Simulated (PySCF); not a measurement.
# C$_{3}$N$_{3}$Ra (charge −1): single-point calculation

System: C$_{3}$N$_{3}$Ra, charge −1.
Method: RKS PBE0, Ra CRENBL with ECP78, N def2-SVP, C def2-SVP; non-relativistic Hamiltonian with a scalar-relativistic core potential; density fitting (PySCF 2.14.0).

It belongs to a series of runs on one base structure; here: finer grid at the relaxed geometry.

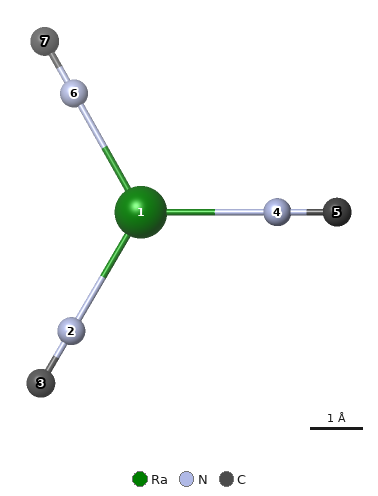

*The structure as given in the input (ball-and-stick view, seen on its broad side; atoms are numbered from 1 in the order of the input). Sticks mark near contacts.*

Bond lengths as drawn: C–N 1.18 Å and N–Ra 2.69 Å.

## Results in brief

```tsv
quantity	value
outcome	converged
total energy	−302.218742 hartree
HOMO	−4.01 eV
LUMO	1.53 eV
largest force (length of the vector)	0.004 eV/Å
hardware	2 threads of Arm Neoverse V1, 24 GiB of memory available, shared host
wall time	18 s (CPU time 35 s)
peak memory	1.2 GiB
```

## The input
```python
mol = gto.M(atom='''
Ra    -0.00000     0.00000    -0.00000
N      2.68844    -0.00001    -0.00000
C      3.86746    -0.00001    -0.00000
N     -1.34422     2.32826    -0.00000
C     -1.93372     3.34933    -0.00000
N     -1.34423    -2.32826     0.00000
C     -1.93374    -3.34932     0.00000''',
    basis={'Ra': 'CRENBL', 'N': 'def2-SVP', 'C': 'def2-SVP'},
    ecp={'Ra': 'CRENBL'},
    charge=-1, spin=0)
mf = dft.RKS(mol, xc='PBE0')
mf.grids.atom_grid = (75, 302)  # f atoms: at least (60, 302), unpruned
mf = mf.density_fit()  # Ra AutoAux, N def2-universal-JKFIT, C def2-universal-JKFIT
mf.conv_tol = 1e-09; mf.max_cycle = 55
mf.kernel(dm0)
```

The script is an equivalent of the set-up of the self-consistent field. The run itself was carried out by a driver, which started from the orbitals of the step before it where there was one and computed the further properties.

Run as:
```bash
OMP_NUM_THREADS=2 python <driver script>
```

## Output
```
init E= -302.218741572825
  HOMO = -0.147475629698181  LUMO = 0.0561977674567924  gap/eV = 5.54224
cycle= 1 E= -302.218741676993  delta_E= -1.04e-07  |g|= 9.36e-05  |ddm|= 0.00117
  HOMO = -0.147476341136205  LUMO = 0.0562024253824998  gap/eV = 5.54238
cycle= 2 E= -302.218741670748  delta_E= 6.24e-09  |g|= 0.000193  |ddm|= 0.000233
  HOMO = -0.147475680511668  LUMO = 0.0561992457447644  gap/eV = 5.54228
cycle= 3 E= -302.218741679068  delta_E= -8.32e-09  |g|= 1.39e-05  |ddm|= 0.000149
  HOMO = -0.147476709322534  LUMO = 0.0561998910447219  gap/eV = 5.54232
cycle= 4 E= -302.218741679111  delta_E= -4.34e-11  |g|= 4.65e-06  |ddm|= 2.45e-05
  HOMO = -0.147476179450675  LUMO = 0.0561996340231392  gap/eV = 5.54230
Extra cycle  E= -302.218741679108  delta_E= 3.41e-12  |g|= 6.49e-06  |ddm|= 1.28e-05
converged SCF energy = -302.218741679108
```
